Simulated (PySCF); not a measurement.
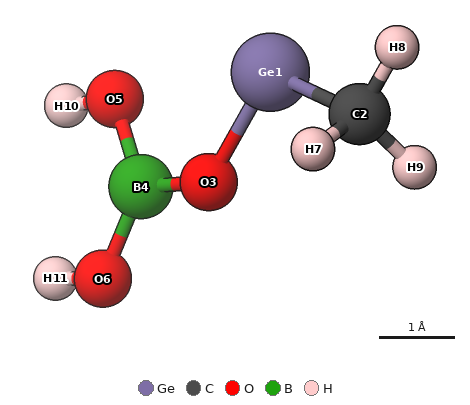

Figure 1. The structure (ball-and-stick view, seen at a tilt; atoms are numbered from 1 in the order of the input). Sticks mark near contacts. Bond lengths as drawn: B–O 1.36 to 1.38 Å, C–Ge 1.99 Å, C–H 1.10 Å, Ge–O 1.80 Å and H–O 0.96 Å.

**Run report: CH$_{5}$BGeO$_{3}$, EPR calculation**

- system: CH$_{5}$BGeO$_{3}$, multiplicity 3
- method: UKS BHandHLYP, IGLO-III on B C O, def2-TZVP-core on Ge, pcH-1 on H, non-relativistic, mean-field spin-orbit, GIAO (PySCF 2.14.0)

Input:
```
{"job": {"kind": "epr", "xc": "BHandHLYP"}, "charge": 0, "multiplicity": 3}
Ge     0.987718     0.885149    -0.257564
C      2.763426     0.029004     0.025502
O     -0.294613    -0.339043     0.078866
B     -1.637317    -0.164504     0.023526
O     -2.120504     1.072027    -0.339770
O     -2.425960    -1.238015     0.336895
H      2.815350    -0.308066     1.069822
H      3.543852     0.772753    -0.179011
H      2.846080    -0.818364    -0.668768
H     -3.076394     1.152951    -0.361070
H     -3.369078    -1.072045     0.281928
```

The first line tells a small driver script what to run in PySCF; the rest is the geometry in Å.

Run on 1 CPU thread, shared host.

Launched with:
```bash
OMP_NUM_THREADS=1 python <driver script> task.json out
```

The program's output:
```
UKS, coarse grid
  cycle   1  E = -2368.48222499  |g| = 1.27e+00
  cycle   2  E = -2368.35161640  |g| = 1.10e+00
  cycle   3  E = -2368.68152402  |g| = 3.23e-01
  cycle   4  E = -2368.71327164  |g| = 1.03e-01
  cycle   5  E = -2368.71643219  |g| = 1.90e-02
  cycle   6  E = -2368.71663451  |g| = 4.92e-03
  cycle   7  E = -2368.71665883  |g| = 2.61e-03
  cycle   8  E = -2368.71666762  |g| = 8.20e-04
UKS, final grid
  cycle   1  E = -2368.71669366  |g| = 5.79e-04
  cycle   2  E = -2368.71669409  |g| = 4.93e-04
  cycle   3  E = -2368.71669424  |g| = 2.20e-04
  cycle   4  E = -2368.71669437  |g| = 1.28e-04
  cycle   5  E = -2368.71669438  |g| = 3.04e-05
  cycle   6  E = -2368.71669438  |g| = 1.18e-05
E = -2368.71669438 Eh   <S^2> = 2.0059 (exact 2.0000)
g shifts (ppm)      1          2          3
  rmc          -175       -175       -175
  gc             30         34         -8
  oz_so      -13767      -3561       -152
  total      -13913      -3702       -336
hyperfine (MHz)  atom isotope    a_iso     a_fc   dipolar eigenvalues
    0  73Ge    -195.10    -199.35    -31.52     -2.23     33.75
    1   13C      67.19      67.15    -12.94    -11.96     24.90
    2   17O     -11.25     -10.84    -14.62      0.04     14.58
    3   11B      -3.77      -3.77     -1.06     -0.49      1.55
    4   17O       0.83       0.83     -0.73     -0.04      0.78
    5   17O      -2.05      -2.07     -0.31     -0.17      0.48
    6    1H      23.80      23.81     -7.67      0.06      7.61
    7    1H     -11.31     -11.31     -6.93     -2.25      9.18
    8    1H      23.81      23.82     -7.67      0.06      7.61
    9    1H      -0.95      -0.95     -1.22     -0.96      2.18
   10    1H       0.29       0.30     -0.75     -0.69      1.45
zero-field splitting (cm-1)  D = -9.0462  E = -2.6609  (spin-spin -0.1451, spin-orbit -8.9012)
```

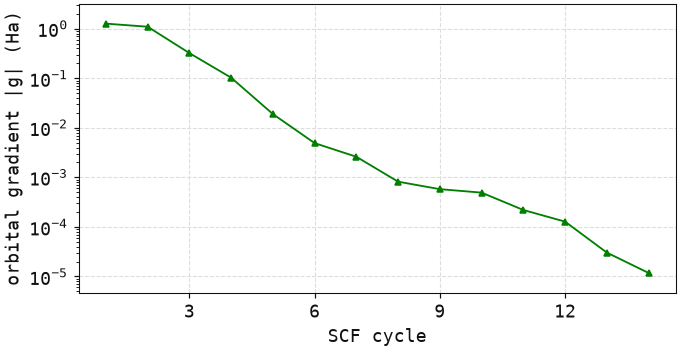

Figure 2. Convergence of the self-consistent field: orbital gradient |g| against the SCF cycle. All cycles printed in the log are drawn one after another.

Summary:

```tsv
quantity	value
outcome	converged
total energy	−2368.716694 hartree
⟨S²⟩	2.006
isotropic g	1.9963
wall time	5.8 min
peak memory	1.3 GiB
```

Hardware used: one thread of Arm Neoverse V1. The machine was shared with other jobs.
